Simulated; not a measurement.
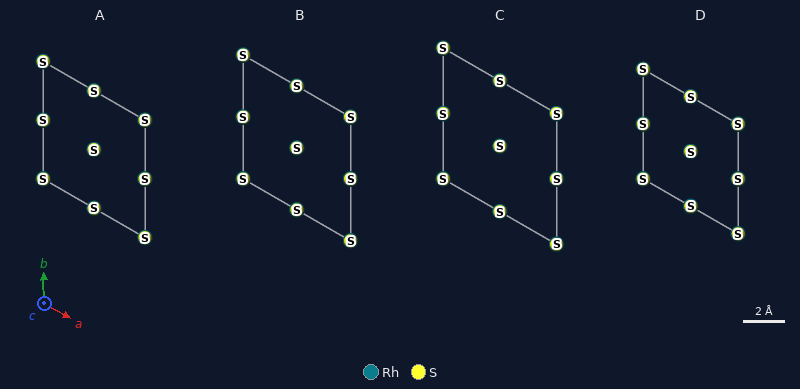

4 geometries from one relaxation of a free-standing layer of RhS2 (a generated structure, set up in P6/mmm) (coarse preliminary run), in shuffled order. A ball-and-stick model of the 2 × 2 repeat of the cell, outlined in the plane, without the vacuum, seen along the c axis.

All numbers below come from an electronic-structure code, DFT PBE, scalar-relativistic, plane waves, PAW. (plane-wave cutoff 420 eV; k-point mesh 6 × 6 × 1; occupations gaussian; smearing width 0.1 eV; collinear spin; cell and atoms relaxed; force threshold 0.04 eV/Å; at most 70 steps)

Question: Order the frames from highest to lowest energy.

Answer: C, B, A, D. They are steps 0, 2, 3, 8, at +941 meV per atom, +269 meV per atom, +101 meV per atom relative to the last. The largest moves, 0.34 Å, are those of S atoms. Rh stays in place. In the plane the drawn cell goes a 6.465 → 5.420 Å (−16.2 %), b 6.465 → 5.420 Å (−16.2 %). Some distances before and after: Rh–Rh 3.232 → 2.710 Å, S–S 3.232 → 2.710 Å, Rh–S 1.942 → 2.279 Å. After 7 accepted moves (8 points after the start) the energy has fallen by 941 meV per atom. The largest force component goes from 7 to 0.025 eV/Å. At 1 point the geometry stayed and the basis and grid were re-selected for the new cell (energy shift of 0.9 meV per atom at most each time). The program noted that the starting moments weren't kept, and that it reset the height of the cell. The run may lie on a higher electronic state than the lowest, so the end point isn't shown to be the ground-state structure.

The PBE cell relaxation behind this (3 atoms in its input) took 56 s on one thread of Intel Xeon 6975P-C (Granite Rapids), with a peak memory of 0.6 GiB. Command: `dft run input.yaml --threads 1 --pin off --max-ram 2048MiB --backend cpu --events-out ev --progress --plain --runs-dir out`. The host was shared, so the time is rough. The program was a development build.
